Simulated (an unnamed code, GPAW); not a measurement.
# honeycomb SnTe monolayer: converging a work function

Wanted: a convergence study on the slab honeycomb SnTe monolayer. Where a layer proves gapped, the work function hangs on where the smearing puts the Fermi level, and the band edges take its place.

Calculated with GPAW 26.7.0 and the unnamed code; unnamed-code plane waves; layer without images along its normal, relaxation of atoms and in-plane cell, in the first sound run; inputs show where later runs differ.

## (1) Starting point

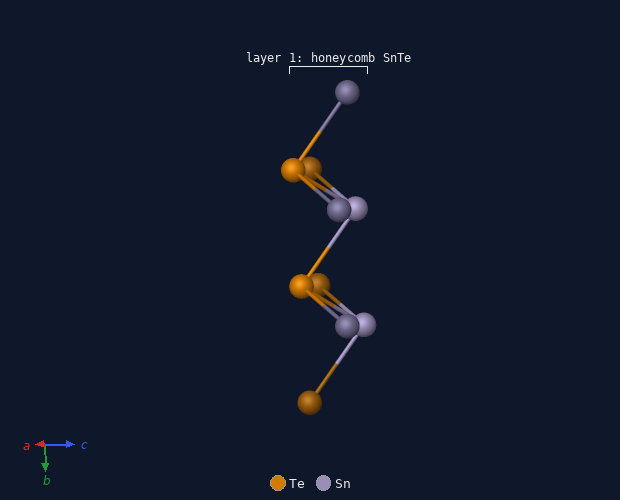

The cell as given, from the side, with the c axis across the page (tellurium orange, tin purple). 1×2×1 cells are drawn. Some periodic images of atoms are drawn too.

The cell holds 2 atoms: 1 Te and 1 Sn. Its edges and angles: a = 4.180 Å, b = 4.180 Å, c = 15.690 Å, α = 90.0°, β = 90.0°, γ = 120.0°. Vacuum lies along c.

## (2) Relaxing the atoms

Forces are removed first; all later runs use this geometry.

input.yaml

```yaml
crystal:
  lattice:
    - [4.18, 0.0, 0.0]
    - [-2.09, 3.6199861878, 0.0]
    - [0.0, 0.0, 15.6900000011]
  atoms:
    - { symbol: Te, position: [0.6666666667, 0.3333333333, 0.4461440408] }
    - { symbol: Sn, position: [0.3333333333, 0.6666666667, 0.5538559592] }
  periodic: [true, true, false]
kpoints:
  mp_grid: { grid: [9, 9, 1] }
hamiltonian:
  xc: pbe
scf:
  occupations: { method: fermi_dirac, width: 0.05 }
relax:
  f_tol: 0.01
  max_steps: 90
  cell: {}
```

Command:

```console
> dft run input.yaml --threads 4 --pin off --max-ram 8192MiB --backend cpu --events-out ev --progress --plain --runs-dir out
```

Numbers of over 12 decimals in the logs are rounded to 6 here.

Output:

```text
Warning: crystal.periodic: the lattice vector that does not repeat stood 0.000° off the slab's normal, 15.690 Å along it as the deck builds it. The run solves the slab on a vector along the normal, 27.180 Å long, with every atom where it was (on the deck's vector they left 14.00 Å outside them, and the widest stretch free of ions among them is 1.69 Å). A fractional position that the run reports is one of the run's ce [...]
crystal.periodic: the lattice vector that does not repeat stood 0.000° off the slab's normal, 15.690 Å along it as the deck builds it. The run solves the slab on a vector along the normal, 27.180 Å long, with every atom where it was (on the deck's vector they left 14.00 Å outside them, and the widest stretch free of ions among them is 1.69 Å). A fractional position that the run reports is one of the run's cell, which [...]
Engine: dft, x86_64-unknown-linux-gnu
Pseudopotentials: kind: paw
Pseudopotential: Te, paw, valence charge 16, recommended cutoff 420 eV (normal), Te.paw
Pseudopotential: Sn, paw, valence charge 14, recommended cutoff 420 eV (normal), Sn.paw
Functional definition: PBE
  parameter kappa = 0.804
  parameter beta = 0.066725
  exchange = pbe_x(kappa = kappa, mu = beta*pi^2/3)
  correlation = pbe_c(beta = beta)
Crystal: 2 atoms, lattice volume = 411.275 Å³
Basis set: ecut = 420 eV, 7921 PW (Γ), exchange–correlation on 60×60×384 points (8 copies of the dense FFT grid, shifted against one another)
Bands: 19, of which v1, the nominal top of the filled ones, is band 15 counted from 1 (14 counted from 0)
Symmetry: 6 space group operations
Space group: P3m1 (ITA 156), of the structure as read, at distance tolerance 7.4e-5 Å
k-points: 12 of 81 (time reversal used)
Non-local potential: Te, projectors of the file, l = 0: 2, l = 1: 2, l = 2: 2, l = 3: 2
Non-local potential: Sn, projectors of the file, l = 0: 2, l = 1: 2, l = 2: 2, l = 3: 2
PAW form: soft (Blöchl's): semilocal exchange-correlation on the pseudo side does not see the compensation charge
PAW one-centre angular grid: Te, 590 points (default); XC on 64 Gauss nodes
PAW one-centre angular grid: Sn, 590 points (default); XC on 64 Gauss nodes
Initial density: superposition of atomic densities (neutral atoms: chi_scale 0, normalization atom), corrected by the library's trained network
Initial wavefunctions: pseudopotential atomic-orbital guess
Functional: x = pbe(κ = 0.804, μ = 0.219515), c = pbe(β = 0.066725)
SCF iter   1: F=—  HF=-13004.504274 eV  |F-HF|=—  |Δ(HF+E_count)|=         —  Δρ=7.58e-4  dr2=5.79e-3  ethr=1.77e-3  ⟨swp⟩=12.7  Hψ=1810  notcnv=0
preconditioner: auto → Resta (q_TF=auto, 1.764 Å⁻¹)  ε∞=1.5  [insulator: Δε(μ)=1.867 eV  Ē_g=7.895 eV  σ=0.050 eV  W_gap=1.00  n_scr=32 (ndim 8)  ℏωp=5.8 eV  f_vac=0.777  D(μ)=0.00/eV (n_scr^D=0)  ε∞_Penn≈1.5  vacuum switching on, ρ_ref=4.5e-3 e/Å³]
SCF iter   2: F=—  HF=-13004.503606 eV  |F-HF|=—  |Δ(HF+E_count)|=   6.67e-4  Δρ=3.87e-4  dr2=1.65e-3  ethr=1.93e-5  ⟨swp⟩=3.5  Hψ=671  notcnv=0
SCF iter   3: F=—  HF=-13004.504763 eV  |F-HF|=—  |Δ(HF+E_count)|=   1.16e-3  Δρ=2.96e-4  dr2=3.22e-3  ethr=5.49e-6  ⟨swp⟩=2.7  Hψ=408  notcnv=0
SCF iter   4: F=—  HF=-13004.504809 eV  |F-HF|=—  |Δ(HF+E_count)|=   4.58e-5  Δρ=1.28e-4  dr2=3.84e-4  ethr=5.49e-6  ⟨swp⟩=2.6  Hψ=323  notcnv=0
SCF iter   5: F=—  HF=-13004.505027 eV  |F-HF|=—  |Δ(HF+E_count)|=   2.18e-4  Δρ=5.11e-5  dr2=2.07e-5  ethr=1.28e-6  ⟨swp⟩=2.4  Hψ=324  notcnv=0
SCF iter   6: F=—  HF=-13004.505024 eV  |F-HF|=—  |Δ(HF+E_count)|=   3.49e-6  Δρ=1.11e-5  dr2=6.14e-7  ethr=6.91e-8  ⟨swp⟩=3.3  Hψ=423  notcnv=0
SCF iter   7: F=-13004.505024 eV  HF=-13004.505024 eV  |F-HF|=9.45e-8  |Δ(HF+E_count)|=   4.67e-7  Δρ=4.26e-6  dr2=5.27e-8  ethr=3.33e-10  ⟨swp⟩=7.0  Hψ=1024  notcnv=0
SCF 1 converged in 7 iterations: F = -13004.505024 eV  dr2 = 5.27e-8
  greatest PAW one-centre occupation: 0.998 electrons in one spin orbital (limit 2), on the Te atom at site 0 (counted from 0), in its partial waves of l = 2
relax step   1: F+E_penalty+E_count = -13004.50502426 eV  Δ(F+E_penalty+E_count) = +0.000e0 eV  max|allowed force component| = 2.812e-2 eV/Å  Δτ_max = 0.0000 Å  P = +0.001 N/m  Ω = 411.275 Å³  fix = [c, alpha, beta]  reactions: c +0.000 N/m  (7 SCF iters, dr2 threshold 1.00e-7 eV, accepted)
Crystal: 2 atoms, lattice volume = 411.775 Å³
Initial density: handed on by an earlier stage of this run
Initial wavefunctions: those handed on with the density
iter 1 solved again at ethr=9.49e-7 eV; its pass at ethr=3.10e-3 eV (dr2=2.85e-4 eV) is discarded
SCF iter   1: F=—  HF=-13004.505032 eV  |F-HF|=—  |Δ(HF+E_count)|=         —  Δρ=1.21e-4  dr2=2.94e-4  ethr=9.49e-7  ⟨swp⟩=3.2  Hψ=1521  notcnv=0
preconditioner: auto → Resta (q_TF=auto, 1.763 Å⁻¹)  ε∞=1.5  [insulator: Δε(μ)=1.918 eV  Ē_g=7.925 eV  σ=0.050 eV  W_gap=1.00  n_scr=32 (ndim 8)  ℏωp=5.8 eV  f_vac=0.777  D(μ)=0.00/eV (n_scr^D=0)  ε∞_Penn≈1.5  vacuum switching on, ρ_ref=4.6e-3 e/Å³]
SCF iter   2: F=—  HF=-13004.505064 eV  |F-HF|=—  |Δ(HF+E_count)|=   3.19e-5  Δρ=1.33e-4  dr2=7.27e-4  ethr=9.49e-7  ⟨swp⟩=2.7  Hψ=342  notcnv=0  recentre
SCF iter   3: F=—  HF=-13004.504988 eV  |F-HF|=—  |Δ(HF+E_count)|=   7.63e-5  Δρ=6.58e-5  dr2=4.61e-5  ethr=9.49e-7  ⟨swp⟩=2.0  Hψ=269  notcnv=0
SCF iter   4: F=—  HF=-13004.504942 eV  |F-HF|=—  |Δ(HF+E_count)|=   4.62e-5  Δρ=1.75e-5  dr2=8.91e-7  ethr=1.54e-7  ⟨swp⟩=2.4  Hψ=294  notcnv=0
SCF iter   5: F=—  HF=-13004.504942 eV  |F-HF|=—  |Δ(HF+E_count)|=   3.25e-8  Δρ=4.28e-6  dr2=6.48e-8  ethr=2.97e-9  ⟨swp⟩=3.2  Hψ=408  notcnv=0
SCF iter   6: F=-13004.504942 eV  HF=-13004.504942 eV  |F-HF|=1.98e-9  |Δ(HF+E_count)|=   2.22e-8  Δρ=1.08e-6  dr2=4.79e-9  ethr=1.65e-10  ⟨swp⟩=6.1  Hψ=917  notcnv=0
SCF 2 converged in 6 iterations: F = -13004.504942 eV  dr2 = 4.79e-9
relax step   2: F+E_penalty+E_count = -13004.50494175 eV  Δ(F+E_penalty+E_count) = +8.250e-5 eV  max|allowed force component| = 4.606e-2 eV/Å  Δτ_max = 0.0056 Å  P = +0.052 N/m  Ω = 411.775 Å³  energy of the carried Pulay correction = -1.313e-5 eV  fix = [c, alpha, beta]  (6 SCF iters, dr2 threshold 4.94e-8 eV, rejected (line search))
Crystal: 2 atoms, lattice volume = 411.677 Å³
iter 1 solved again at ethr=3.63e-7 eV; its pass at ethr=3.10e-3 eV (dr2=1.09e-4 eV) is discarded
SCF iter   1: F=—  HF=-13004.505137 eV  |F-HF|=—  |Δ(HF+E_count)|=         —  Δρ=6.98e-5  dr2=1.10e-4  ethr=3.63e-7  ⟨swp⟩=2.9  Hψ=1464  notcnv=0
preconditioner: auto → Resta (q_TF=auto, 1.763 Å⁻¹)  ε∞=1.5  [insulator: Δε(μ)=1.909 eV  Ē_g=7.919 eV  σ=0.050 eV  W_gap=1.00  n_scr=32 (ndim 8)  ℏωp=5.8 eV  f_vac=0.777  D(μ)=0.00/eV (n_scr^D=0)  ε∞_Penn≈1.5  vacuum switching on, ρ_ref=4.5e-3 e/Å³]
SCF iter   2: F=—  HF=-13004.505152 eV  |F-HF|=—  |Δ(HF+E_count)|=   1.50e-5  Δρ=8.17e-5  dr2=2.90e-4  ethr=3.63e-7  ⟨swp⟩=3.3  Hψ=371  notcnv=0  recentre
SCF iter   3: F=—  HF=-13004.505120 eV  |F-HF|=—  |Δ(HF+E_count)|=   3.19e-5  Δρ=3.14e-5  dr2=6.34e-6  ethr=3.63e-7  ⟨swp⟩=1.9  Hψ=261  notcnv=0
SCF iter   4: F=—  HF=-13004.505123 eV  |F-HF|=—  |Δ(HF+E_count)|=   3.53e-6  Δρ=9.05e-6  dr2=2.41e-7  ethr=2.11e-8  ⟨swp⟩=2.9  Hψ=319  notcnv=0
SCF iter   5: F=—  HF=-13004.505086 eV  |F-HF|=—  |Δ(HF+E_count)|=   3.70e-5  Δρ=1.82e-6  dr2=1.33e-8  ethr=8.03e-10  ⟨swp⟩=3.2  Hψ=441  notcnv=0
SCF iter   6: F=—  HF=-13004.505086 eV  |F-HF|=—  |Δ(HF+E_count)|=   7.76e-9  Δρ=5.13e-7  dr2=9.26e-10  ethr=4.45e-11  ⟨swp⟩=2.6  Hψ=396  notcnv=0
SCF iter   7: F=—  HF=-13004.505086 eV  |F-HF|=—  |Δ(HF+E_count)|=   1.39e-9  Δρ=8.61e-8  dr2=4.66e-11  ethr=3.09e-12  ⟨swp⟩=3.2  Hψ=464  notcnv=0
SCF iter   8: F=-13004.505086 eV  HF=-13004.505086 eV  |F-HF|=9.09e-12  |Δ(HF+E_count)|=  7.46e-11  Δρ=2.87e-8  dr2=2.90e-12  ethr=1.00e-12  ⟨swp⟩=8.8  Hψ=1189  notcnv=0
SCF 3 converged in 8 iterations: F = -13004.505086 eV  dr2 = 2.90e-12
relax step   3: F+E_penalty+E_count = -13004.50508625 eV  Δ(F+E_penalty+E_count) = -6.199e-5 eV  max|allowed force component| = 1.457e-3 eV/Å  Δτ_max = 0.0024 Å  P = +0.015 N/m  Ω = 411.677 Å³  energy of the carried Pulay correction = -1.055e-5 eV  fix = [c, alpha, beta]  reactions: c +0.000 N/m  (8 SCF iters, accepted)
Initial wavefunctions: pseudopotential atomic-orbital guess (no wavefunctions were taken with the density)
iter 1 solved again at ethr=1.30e-6 eV; its pass at ethr=3.10e-3 eV (dr2=3.90e-4 eV) is discarded
SCF iter   1: F=—  HF=-13004.504898 eV  |F-HF|=—  |Δ(HF+E_count)|=         —  Δρ=1.29e-5  dr2=2.27e-8  ethr=1.30e-6  ⟨swp⟩=5.0  Hψ=2583  notcnv=0
eigensolver tolerance schedule: the retry pair's looser diagonalisation over-reported the residual by 17219.01 of it (diagonalisation noise at an unbounded share of the residual, at the tolerance the schedule requests for it); recorded, not acted on — ethr = c·dr2/N_el stays at c = 1.0e-1
preconditioner: auto → Resta (q_TF=auto, 1.763 Å⁻¹)  ε∞=1.5  [insulator: Δε(μ)=1.906 eV  Ē_g=7.916 eV  σ=0.050 eV  W_gap=1.00  n_scr=32 (ndim 8)  ℏωp=5.8 eV  f_vac=0.777  D(μ)=0.00/eV (n_scr^D=0)  ε∞_Penn≈1.5  vacuum switching on, ρ_ref=4.5e-3 e/Å³]
SCF iter   2: F=—  HF=-13004.505014 eV  |F-HF|=—  |Δ(HF+E_count)|=   1.17e-4  Δρ=6.49e-6  dr2=1.21e-8  ethr=7.56e-11  ⟨swp⟩=5.4  Hψ=727  notcnv=0
SCF iter   3: F=—  HF=-13004.505064 eV  |F-HF|=—  |Δ(HF+E_count)|=   5.01e-5  Δρ=3.47e-6  dr2=1.99e-8  ethr=4.02e-11  ⟨swp⟩=3.6  Hψ=374  notcnv=0
SCF iter   4: F=—  HF=-13004.505080 eV  |F-HF|=—  |Δ(HF+E_count)|=   1.56e-5  Δρ=2.18e-6  dr2=2.44e-9  ethr=4.02e-11  ⟨swp⟩=2.5  Hψ=280  notcnv=0
SCF iter   5: F=—  HF=-13004.505094 eV  |F-HF|=—  |Δ(HF+E_count)|=   1.39e-5  Δρ=6.98e-7  dr2=2.51e-10  ethr=8.14e-12  ⟨swp⟩=3.6  Hψ=312  notcnv=0
SCF iter   6: F=-13004.505098 eV  HF=-13004.505097 eV  |F-HF|=2.01e-7  |Δ(HF+E_count)|=   3.59e-6  Δρ=8.78e-8  dr2=1.32e-11  ethr=1.00e-12  ⟨swp⟩=7.5  Hψ=1364  notcnv=0
SCF 4 converged in 6 iterations: F = -13004.505098 eV  dr2 = 1.32e-11
relax step   4: F+E_penalty+E_count = -13004.50509764 eV  Δ(F+E_penalty+E_count) = -1.140e-5 eV  max|allowed force component| = 1.453e-3 eV/Å  Δτ_max = 0.0000 Å  P = +0.015 N/m  Ω = 411.677 Å³  fix = [c, alpha, beta]  reactions: c +0.000 N/m  stress off target by 1.47e-2 N/m on what of the cell is left free  SCF on the basis re-selected at this cell (its energy is not comparable with the rows above)  (6 SCF iters)
basis re-selected at this cell: Δ(F+E_penalty+E_count) = -1.140e-5 eV, ΔP = +0.000 N/m vs the last step (what re-selecting the basis moved, of the pressure what is left beyond the Pulay correction that the steps carried, after the strain that the cell walked since its last selection, with what the two solves' SCF thresholds leave and, on support functions, any second-order correction that the steps lacked; it is no m [...]
SCF converged after 6 iterations
Free energy (F): -13004.505098 eV
Harris-Foulkes:  -13004.505097 eV  (|F-HF|=2.01e-7)
Internal energy: -13004.505098 eV  (E = F + TS)
E sigma→0 (E₀):  -13004.505098 eV
Fermi energy:    -4.340610 eV
--- Per-component energies (eV) ---
  E_band       = -762.430514
  E_kinetic    = 365.068855
  E_local      = -32834.999950  (includes V_loc(G=0)·N_el)
  E_nonlocal   = -342.833453
  E_hartree    = 16490.669959
  E_xc         = -506.197892
  E_vxc        = -198.900089  (∫ρ·V_xc dr)
  E_paw        = -8796.681668  (= ΣΔE_a)
  E_vpaw       = -732.106184  (= ΣTr[D̂ρ^β])
  E_aug_tail   = -0.000204  (compensation charges beyond the density's cutoff)
  E_ewald      = 12620.469256
  E_smearing   = -0.000000  (= −TS)
  E_closure    = 0.000000  (closes the sum)
  Σ components = -13004.505098   (vs F -13004.505098, Δ=0.00e0)
--- Forces (eV/Å), atoms counted from 1 ---
  atom   1  Te     0.00000000     0.00000000    -0.00145278
  atom   2  Sn     0.00000000    -0.00000000     0.00145305
  max |Σ_I F_I| component: 2.78e-7 eV/Å
--- 2D stress c σ (N/m, compression-positive) ---
        0.014737       0.000000      -0.000000
        0.000000       0.014737      -0.000000
       -0.000000      -0.000000       0.000000
  P = ½ c Tr σ = 0.0147 N/m
--- Relaxed structure (3 steps of the walk, 2 accepted, 1 SCFs on fresh bases) ---
  F+E_penalty+E_count = -13004.50509764 eV   max|allowed force component| = 1.453e-3 eV/Å   (the final SCF, on the basis selected at the relaxed cell)
  cell:  # Å, volume = 411.6765 Å³
    - [4.182038, 1.5086825884904617e-19, 0]
    - [-2.091019, 3.621751, 0]
    - [0, 0, 27.180000]
  atoms:
    - { symbol: Te, position: [0.666667, 0.333333, 0.257632] }
    - { symbol: Sn, position: [0.333333, 0.666667, 0.319630] }
```

The job ended after 5.6 s (4 threads of AMD EPYC 9R14 (Zen 4), shared host; peak memory 0.72 GiB; 20 s of CPU time).

The steps of the relaxation:

```
step  energy less that of the first step (eV)  largest force component (eV/Å)  volume (Å³)
   1                                   0.0000                          0.0281       411.28
   2                                   0.0001                          0.0461       411.77
   3                                  -0.0001                          0.0015       411.68
  4*                                  -0.0001                          0.0015       411.68
```

Relaxation steps marked * repeat the geometry before them on a plane-wave basis chosen anew for their cell, so energy and pressure can jump there. Relaxation step 2 was tried and not accepted.

Forces are held to the 6 operations that the run works with; a distortion that breaks them can't arise in this run.

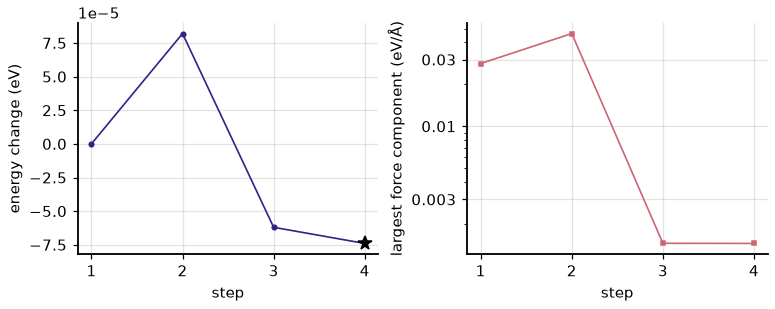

Energy and largest force along the relaxation. Stars mark steps on a basis chosen anew.

```
cell as run  before  after  change
      a (Å)   4.180  4.182  +0.0 %
      b (Å)   4.180  4.182  +0.0 %
```

Final coordinates:

```
Te Sn
1.0
     4.18204    0.00000    0.00000
    -2.09102    3.62175    0.00000
     0.00000    0.00000   27.18000
Te Sn
1 1
Direct
  0.66667 0.33333 0.25763
  0.33333 0.66667 0.31963
```

This step gave:

```
free energy         : -13004.5051 eV
gap by band count   : 1.906 eV
symmetry operations : 6
```

The atoms hardly moved: the energy changed by under 0.1 meV.

[end of part 1 of 3]

[Logs are printed without paths, hosts, clocks, repeated set-up lines and the standing remarks that a program may print on its own settings, such as how far it seeks lower states.]

[Hosts, paths, dates, database ids (printed as entryN), source tags and the programs' standing remarks are cut or masked in the printed files.]
